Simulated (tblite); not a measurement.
**Run report: C3H8OPSi2, geometry relaxation (part 1 of 2)**

System: C3H8OPSi2, multiplicity 2, SMILES CO[SiH2]C#C[SiH2][PH].
Method: GFN2-xTB geometry optimisation, gas phase (tblite 0.8.0).

It belongs to a series of runs on one base structure; here: H removed from P.

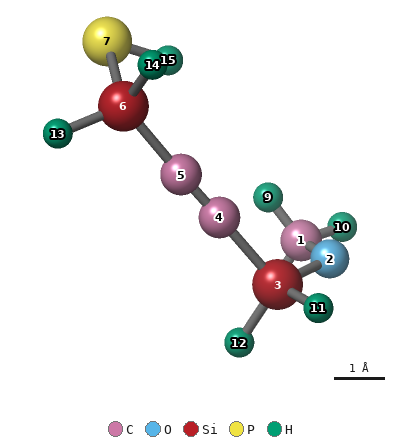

Figure 1. The input geometry (ball-and-stick view, seen at a tilt; atoms are numbered from 1 in the order of the input).

**Input file**
```
{"job": {"kind": "relax", "xc": "GFN2-xTB", "basis": "xTB"}, "charge": 0, "multiplicity": 2}
C     -2.489500     1.070600    -0.172800
O     -2.241300     0.026700    -1.096900
Si    -1.444300    -1.341100    -0.525100
C      0.292300    -0.967600     0.036600
C      1.407700    -0.723000     0.422200
Si     3.132700    -0.298900     0.986100
P      3.103300     1.808900     1.712500
H     -3.122500     0.738400     0.662000
H     -1.563600     1.505800     0.213200
H     -3.045100     1.859200    -0.700700
H     -1.429600    -2.351800    -1.612700
H     -2.241800    -1.896900     0.602600
H      3.556000    -1.183700     2.111400
H      4.113800    -0.402100    -0.131000
H      1.967700     2.163600     0.931200
```

The first line tells a small driver script what to run in tblite; the rest is the geometry in Å.

Run on 1 CPU thread, shared host.

Launched with:
```bash
OMP_NUM_THREADS=1 python <driver script> task.json out
```

**Log**
```
step      E/eV     max force
  0    -556.96096    1.464
  1    -557.00829    1.700
  2    -557.04132    0.884
  3    -557.05905    0.392
  4    -557.07015    0.326
  5    -557.08670    0.436
  6    -557.09860    0.384
  7    -557.11151    0.294
  8    -557.12150    0.254
  9    -557.13024    0.282
 10    -557.13521    0.208
 11    -557.13819    0.142
 12    -557.14091    0.166
 13    -557.14394    0.195
 14    -557.14682    0.179
 15    -557.14906    0.103
 16    -557.15071    0.092
 17    -557.15213    0.096
 18    -557.15334    0.111
 19    -557.15441    0.095
 20    -557.15568    0.111
 21    -557.15739    0.123
 22    -557.15923    0.115
 23    -557.16044    0.069
 24    -557.16096    0.054
 25    -557.16127    0.045
 26    -557.16162    0.048
 27    -557.16194    0.047
 28    -557.16217    0.034
 29    -557.16234    0.042
 30    -557.16252    0.047
 31    -557.16274    0.039
 32    -557.16293    0.037
 33    -557.16308    0.028
 34    -557.16323    0.035
 35    -557.16346    0.052
 36    -557.16379    0.059
 37    -557.16413    0.048
 38    -557.16437    0.042
 39    -557.16454    0.032
 40    -557.16469    0.042
 41    -557.16486    0.037
 42    -557.16500    0.029
 43    -557.16511    0.024
 44    -557.16524    0.034
 45    -557.16543    0.052
 46    -557.16570    0.054
 47    -557.16595    0.043
 48    -557.16613    0.030
 49    -557.16626    0.028
 50    -557.16642    0.035
 51    -557.16664    0.040
 52    -557.16687    0.048
 53    -557.16704    0.043
 54    -557.16724    0.051
 55    -557.16747    0.048
 56    -557.16824    0.048
 57    -557.16854    0.045
 58    -557.16887    0.043
 59    -557.16908    0.034
 60    -557.16939    0.048
 61    -557.16993    0.058
 62    -557.17036    0.045
 63    -557.17064    0.040
 64    -557.17081    0.050
 65    -557.17092    0.040
 66    -557.17109    0.031
 67    -557.17124    0.036
 68    -557.17131    0.025
 69    -557.17139    0.022
 70    -557.17149    0.022
 71    -557.17159    0.016
 72    -557.17165    0.011
 73    -557.17167    0.009
```

**Trajectory as extended XYZ (Å, eV, eV/Å), 15 of the 74 frames kept, from step=0 to step=73**
```
15
Properties=species:S:1:pos:R:3:forces:R:3 step=0 energy=-556.96096
C    -2.4895    1.0706   -0.1728   -0.4290   0.1750  -0.5190
O    -2.2413    0.0267   -1.0969    0.7040  -0.6490   1.1070
Si   -1.4443   -1.3411   -0.5251   -0.6990   0.0330  -0.4950
C     0.2923   -0.9676    0.0366   -0.7990  -0.0910  -0.1930
C     1.4077   -0.7230    0.4222    0.9040   0.0700   0.2150
Si    3.1327   -0.2989    0.9861    0.1810  -0.2920   0.0240
P     3.1033    1.8089    1.7125   -0.4680   0.2490  -0.2460
H    -3.1225    0.7384    0.6620    0.2610  -0.0640  -0.1230
H    -1.5636    1.5058    0.2132   -0.0380  -0.1540   0.0040
H    -3.0451    1.8592   -0.7007    0.1640  -0.1860  -0.0020
H    -1.4296   -2.3518   -1.6127   -0.0140   0.6030   0.1620
H    -2.2418   -1.8969    0.6026    0.2780   0.2190  -0.1070
H     3.5560   -1.1837    2.1114   -0.1900   0.2240  -0.3350
H     4.1138   -0.4021   -0.1310   -0.3170  -0.0360   0.1990
H     1.9677    2.1636    0.9312    0.4600  -0.1010   0.3070
15
Properties=species:S:1:pos:R:3:forces:R:3 step=5 energy=-557.08670
C    -2.4939    1.0722   -0.1814   -0.1830   0.0870  -0.1920
O    -2.2046    0.0021   -1.0327    0.1420  -0.2490  -0.0130
Si   -1.4477   -1.3579   -0.5162   -0.1960   0.1190  -0.1460
C     0.2782   -0.9668    0.0423    0.3970   0.0150   0.1790
C     1.4137   -0.7403    0.4115   -0.1690  -0.0920  -0.0920
Si    3.1246   -0.3025    0.9836   -0.0250   0.0440   0.0140
P     3.0892    1.8154    1.7094   -0.0310   0.0010   0.0140
H    -3.1054    0.7350    0.6549   -0.0910   0.0270   0.1080
H    -1.5750    1.4957    0.2113    0.1740   0.1680   0.1040
H    -3.0416    1.8478   -0.7317    0.1260  -0.2400  -0.0170
H    -1.4362   -2.2931   -1.6296   -0.0350   0.2170  -0.1580
H    -2.2158   -1.8823    0.6078    0.0160  -0.0980   0.2570
H     3.5395   -1.1712    2.0913   -0.0720   0.0040  -0.0170
H     4.0865   -0.4085   -0.1219   -0.0770  -0.0300  -0.0480
H     1.9841    2.1625    0.9398    0.0250   0.0290   0.0060
15
Properties=species:S:1:pos:R:3:forces:R:3 step=10 energy=-557.13521
C    -2.4862    1.0655   -0.1844    0.0560   0.0040   0.0490
O    -2.1744   -0.0214   -1.0015   -0.0550   0.0500   0.0470
Si   -1.4476   -1.3810   -0.4909    0.0450  -0.0520   0.0950
C     0.2841   -0.9916    0.0680   -0.1170  -0.1670  -0.0410
C     1.4280   -0.7699    0.3962    0.0150   0.0550   0.0660
Si    3.1112   -0.2862    0.9829    0.0700  -0.0440  -0.0160
P     3.0812    1.8187    1.7224   -0.0070   0.0450   0.0360
H    -3.1114    0.7513    0.6592    0.0110   0.0710  -0.0870
H    -1.5753    1.5241    0.2194   -0.0900  -0.0170  -0.0700
H    -3.0234    1.7914   -0.7906   -0.0460   0.0890   0.0090
H    -1.4558   -2.1794   -1.7050   -0.0340   0.0210   0.0040
H    -2.1769   -1.9012    0.6800    0.1040  -0.0750  -0.0790
H     3.5057   -1.1663    2.0808    0.0100  -0.0420   0.0930
H     4.0443   -0.4227   -0.1370    0.0470   0.0180  -0.0880
H     1.9921    2.1767    0.9389   -0.0110   0.0470  -0.0180
15
Properties=species:S:1:pos:R:3:forces:R:3 step=16 energy=-557.15071
C    -2.4910    1.0774   -0.1916    0.0220  -0.0030   0.0620
O    -2.1751   -0.0308   -0.9745   -0.0440   0.0630  -0.0150
Si   -1.4424   -1.3930   -0.4798    0.0000   0.0010  -0.0070
C     0.2961   -1.0488    0.0769   -0.0190   0.0080  -0.0220
C     1.4242   -0.7656    0.4136    0.0730  -0.0290   0.0330
Si    3.1213   -0.2936    0.9800    0.0200   0.0310   0.0220
P     3.0726    1.8203    1.7318   -0.0110  -0.0580  -0.0260
H    -3.1222    0.7805    0.6497   -0.0310   0.0580   0.0240
H    -1.5829    1.5400    0.2058   -0.0210   0.0280  -0.0210
H    -3.0280    1.8008   -0.8053    0.0160  -0.0200  -0.0390
H    -1.4773   -2.1371   -1.7254   -0.0150  -0.0490  -0.0130
H    -2.1353   -1.9496    0.6884    0.0020  -0.0830  -0.0150
H     3.4979   -1.1704    2.0985    0.0180   0.0520  -0.0670
H     4.0415   -0.4197   -0.1638   -0.0450   0.0100   0.0800
H     1.9963    2.1975    0.9342    0.0360  -0.0080   0.0020
15
Properties=species:S:1:pos:R:3:forces:R:3 step=21 energy=-557.15739
C    -2.4963    1.0891   -0.1863   -0.0530   0.0370  -0.0790
O    -2.1856   -0.0285   -0.9566    0.0310  -0.1030   0.0600
Si   -1.4408   -1.3946   -0.4811   -0.0160  -0.0200  -0.0630
C     0.3037   -1.0655    0.0734    0.0380   0.0730   0.0060
C     1.4273   -0.7803    0.4283   -0.0870  -0.0520  -0.0510
Si    3.1218   -0.2898    0.9837   -0.0770  -0.0250   0.0050
P     3.0699    1.8114    1.7354    0.0130   0.0810   0.0500
H    -3.1370    0.8168    0.6557    0.0050   0.0150   0.0260
H    -1.5892    1.5588    0.1968    0.0490   0.0300   0.0540
H    -3.0254    1.8022   -0.8204   -0.0050  -0.0030  -0.0080
H    -1.4927   -2.1388   -1.7308    0.0030   0.0260   0.0280
H    -2.1132   -2.0022    0.6744   -0.0130  -0.0180  -0.0090
H     3.5100   -1.1598    2.0927    0.0570  -0.0370   0.0560
H     4.0342   -0.4140   -0.1550    0.0480   0.0020  -0.0530
H     2.0088    2.2034    0.9282    0.0070  -0.0080  -0.0230
15
Properties=species:S:1:pos:R:3:forces:R:3 step=26 energy=-557.16162
C    -2.5003    1.1004   -0.1872    0.0250  -0.0200   0.0310
O    -2.1920   -0.0380   -0.9285   -0.0310   0.0200  -0.0030
Si   -1.4416   -1.4060   -0.4824   -0.0070   0.0000   0.0470
C     0.3017   -1.0666    0.0681   -0.0330   0.0040  -0.0130
C     1.4263   -0.7997    0.4304    0.0280   0.0290  -0.0010
Si    3.1148   -0.2909    0.9893    0.0360  -0.0080   0.0090
P     3.0677    1.8165    1.7464   -0.0100  -0.0340  -0.0040
H    -3.1446    0.8501    0.6607    0.0040   0.0140  -0.0140
H    -1.5925    1.5764    0.1966   -0.0220  -0.0190  -0.0250
H    -3.0242    1.7991   -0.8410    0.0080  -0.0010   0.0020
H    -1.5038   -2.1290   -1.7404    0.0110  -0.0030  -0.0280
H    -2.0970   -2.0465    0.6655   -0.0140  -0.0060  -0.0060
H     3.5286   -1.1569    2.0968    0.0150  -0.0010   0.0080
H     4.0305   -0.4087   -0.1549   -0.0170   0.0170   0.0150
H     2.0220    2.2077    0.9188    0.0050   0.0090  -0.0170
15
Properties=species:S:1:pos:R:3:forces:R:3 step=31 energy=-557.16274
C    -2.5015    1.1013   -0.1858   -0.0190   0.0100  -0.0160
O    -2.2028   -0.0427   -0.9207   -0.0070  -0.0220  -0.0040
Si   -1.4444   -1.4084   -0.4788    0.0090   0.0030  -0.0340
C     0.3005   -1.0603    0.0658    0.0160   0.0050   0.0220
C     1.4266   -0.7965    0.4283   -0.0180  -0.0040   0.0010
Si    3.1174   -0.2965    0.9943   -0.0250   0.0010  -0.0030
P     3.0623    1.8093    1.7497   -0.0150   0.0100   0.0150
H    -3.1475    0.8635    0.6627   -0.0090  -0.0060   0.0200
H    -1.5926    1.5761    0.1914    0.0340  -0.0110   0.0050
H    -3.0211    1.7997   -0.8437   -0.0020   0.0000  -0.0060
H    -1.5018   -2.1268   -1.7437    0.0120   0.0260   0.0260
H    -2.1003   -2.0629    0.6602   -0.0010   0.0010   0.0070
H     3.5425   -1.1575    2.1022   -0.0040  -0.0020  -0.0110
H     4.0283   -0.4008   -0.1525    0.0100  -0.0020  -0.0100
H     2.0299    2.2106    0.9092    0.0190  -0.0100  -0.0120
15
Properties=species:S:1:pos:R:3:forces:R:3 step=36 energy=-557.16379
C    -2.5038    1.1004   -0.1857    0.0200  -0.0150   0.0100
O    -2.2186   -0.0513   -0.9149   -0.0100   0.0200   0.0050
Si   -1.4450   -1.4081   -0.4758   -0.0200   0.0040   0.0430
C     0.2965   -1.0550    0.0736   -0.0260  -0.0010  -0.0010
C     1.4249   -0.7928    0.4281    0.0130  -0.0070   0.0240
Si    3.1152   -0.2980    0.9957    0.0300   0.0220  -0.0060
P     3.0495    1.8040    1.7625   -0.0040  -0.0070   0.0170
H    -3.1499    0.8729    0.6678    0.0250   0.0160  -0.0270
H    -1.5842    1.5643    0.1849   -0.0410  -0.0110  -0.0070
H    -3.0174    1.7976   -0.8495    0.0030   0.0130   0.0230
H    -1.4916   -2.1097   -1.7454    0.0090  -0.0390  -0.0440
H    -2.1013   -2.0715    0.6594    0.0150   0.0030  -0.0090
H     3.5488   -1.1597    2.0997   -0.0140  -0.0060  -0.0140
H     4.0265   -0.3949   -0.1532   -0.0070   0.0010   0.0070
H     2.0459    2.2097    0.8913    0.0060   0.0060  -0.0200
```

Timing: the GFN2-xTB geometry optimisation behind this (15 atoms in its input) took 0.6 s of wall time on one thread of Arm Neoverse V1, with a peak memory of 0.18 GiB. The machine was shared with other jobs, which can slow a run.
